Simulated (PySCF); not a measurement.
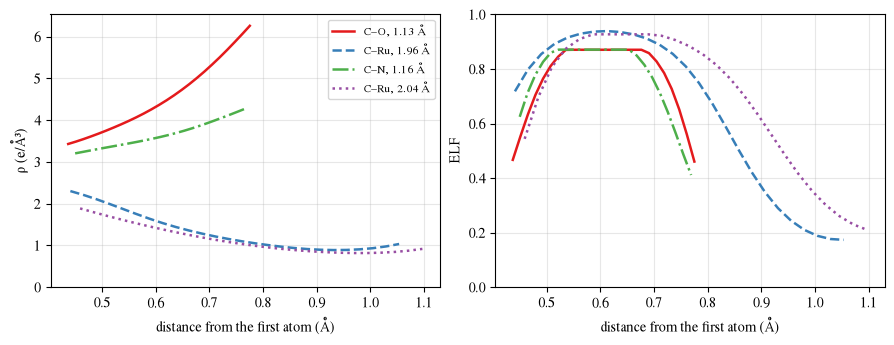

The picture shows: C6N2O4Ru. Electron density and electron localisation function along straight lines between neighbouring atoms. The curves leave out the atomic cores.

Geometry: PBE0-D3(BJ)/def2-SVP; core potentials replace the inner electrons of Ru.

These are results of CAM-B3LYP/def2-SVPD, SCF density, gas phase, scalar-relativistic core potentials on the heavy atoms (PySCF), not measurements.

The calculation's input:

```
{"job": {"kind": "uv", "xc": "CAM-B3LYP", "basis": "def2-SVPD", "ip": false, "nstates": 10}, "charge": 0, "multiplicity": 1}
Ru    -0.107842    -0.003008    -0.111086
C     -0.107760    -0.020779     1.929928
N     -0.149528    -0.031515     3.090579
C      0.020867     0.014847    -2.067762
O      0.123918     0.026521    -3.195227
C      1.932805    -0.000426    -0.062970
N      3.094141    -0.000537    -0.074358
C     -2.067006    -0.007411    -0.025950
O     -3.196379    -0.010744     0.053318
C      0.047206     1.943431     0.064772
O      0.186802     3.052625     0.215850
C      0.054109    -1.952388     0.034647
O      0.199309    -3.062736     0.170480
```

Command:

```sh
OMP_NUM_THREADS=1 python probes_run.py task.json out
```

What can be read from the curves?

Answer. C–O (1.13 Å): ρ at the midpoint is about 4.1 e/Å³; the ELF peaks at about 0.85 between the atoms; a multiple bond.
C–Ru (1.96 Å): ρ at the midpoint is about 0.91 e/Å³; the ELF peaks at about 0.95 in the valence shell of C, 0.6 Å from its nucleus, and is about 0.20 at the midpoint.
C–N (1.16 Å): ρ at the midpoint is about 3.5 e/Å³; the ELF peaks at about 0.85 between the atoms: a multiple bond.
C–Ru (2.04 Å): ρ at the midpoint is about 0.83 e/Å³; the ELF peaks at about 0.95 in the valence shell of C, 0.6 Å from its nucleus, and is about 0.30 at the midpoint.

Cost: the TDDFT CAM-B3LYP/def2-SVPD run behind this (13 atoms in its input) took 5.7 min of wall time on one thread of Arm Neoverse N1, with a peak memory of 1.7 GiB. The host was shared with other jobs, which can slow a run.
